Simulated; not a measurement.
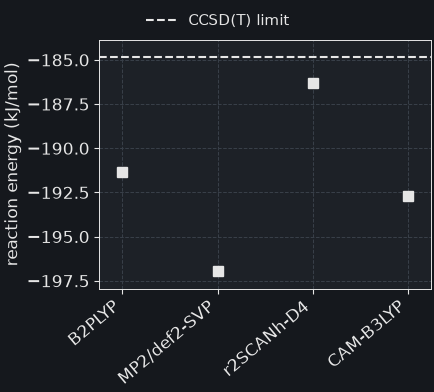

Electronic reaction energy of C₃H₉Al (C[CH2][AlH][CH3]) + SiH₄O (O[SiH3]) → CH₇AlOSi ([CH3][AlH][O][SiH3]) + C₂H₆ (CC) (SMILES in brackets) at several levels (functionals in def2-TZVPP unless a basis is named), isolated molecules at PBE0-D4 triple-zeta geometries, minima by their frequencies, no zero-point or thermal terms. The line is frozen-core CCSD(T) at the basis limit (MP2 extrapolated from triple and quadruple zeta, plus CCSD(T) less MP2 in a smaller set). B2PLYP holds a correlation term that converges slowly with the basis, so part of the distance to the limit is basis error. No dispersion term is added to B2PLYP and CAM-B3LYP. The distance of MP2/def2-SVP to the limit includes basis error.

Question: What do zero-point energy and temperature add?

Answer: Zero-point change 4.9 kJ/mol; at 298.15 K and 1 bar the CCSD(T) limit plus thermal terms gives an enthalpy of reaction of −179.6 and a free energy of −181.6 kJ/mol (harmonic PBE0-D4 modes, ideal gas).

Question: Which level comes closest to the line (CCSD(T) limit), and which misses most?

Answer: Closest r2SCANh-D4 (−186.3 kJ/mol), against −184.8 kJ/mol; farthest MP2/def2-SVP (−197.0 kJ/mol).

Known limits of this run: one conformer of each flexible molecule.
